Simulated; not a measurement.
SiHF (charge −1): single-point calculation

SiHF, charge −1, multiplicity 2, computed with PBE0/def2-TZVPP, UKS, dispersion D4.

The geometry was optimised with PBE0/def2-SVP.

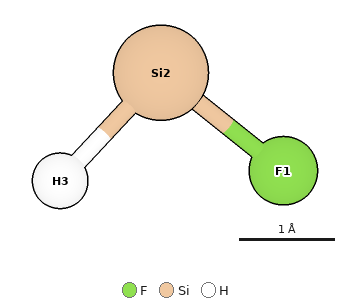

*The structure as given in the input (ball-and-stick view, seen at a tilt; atoms are numbered from 1 in the order of the input).*

Bond lengths as drawn: F–Si 1.72 Å and H–Si 1.58 Å.

**Input**
```yaml
basis:
  gaussian:
    orbitals: def2-TZVPP
crystal:
  periodic: [false, false, false]
  atoms:
    - {symbol: F, position_ang: [-1.159339, 0.027414, -0.640336]}
    - {symbol: Si, position_ang: [0.211840, 0.647442, 0.189706]}
    - {symbol: H, position_ang: [0.936500, -0.739656, 0.437430]}
total_charge: -1
magnetization:
  spin_polarized: true
  initial_magnetization: 1
hamiltonian:
  xc: {name: PBE0}
  dispersion: d4
```

Run on 1 thread of Arm Neoverse V2, 112 GiB of memory available, shared host.

Run as:
```bash
dft run molecule.yaml --threads 1 --pin off --max-ram 3480MiB --events-out events.jsonl --progress --plain --runs-dir runs
```

**Log**
```
Functional definition: PBE0
  name "PBE0"
  parameter a = 0.25
  parameter kappa = 0.804
  parameter beta = 0.06672455060314922
  exchange = (1 - a)*pbe_x(kappa = kappa, mu = beta*pi^2/3) + a*exact_x
  correlation = pbe_c(beta = beta)
506 factors; their error is unknown
mean field evaluation 1: about -10598.1710 eV, gradient 4.8e1 eV
mean field evaluation 2: about -10591.3486 eV, gradient 7.4e1 eV
mean field evaluation 4: about -10606.6100 eV, gradient 6.2e-1 eV
mean field evaluation 8: about -10606.6146 eV, gradient 2.2e-2 eV
mean field evaluation 16: about -10606.6415 eV, gradient 2.3e-4 eV
mean field -10606.64149391 eV, -389.7868854615 hartree, gradient 4.1e-5 eV, S^2 0.759382; 0 other end points of the search recorded, 0 dependent functions left out
reference -10606.64151717 eV, -389.7868863162 hartree; 13, 12 occupied and 74, 75 virtual orbitals, 506 factors
Total energy: -10606.67657025 eV, -389.7881744932 hartree
```

**Results in brief**

```csv
quantity,value
outcome,converged
total energy,−389.788174 hartree
SCF energy,−389.786886 hartree
dispersion energy,−0.001288 hartree
basis functions,87
⟨S²⟩,0.759
SCF solution under orbital rotations,stable
wall time,1.8 s
peak memory,0.13 GiB
```
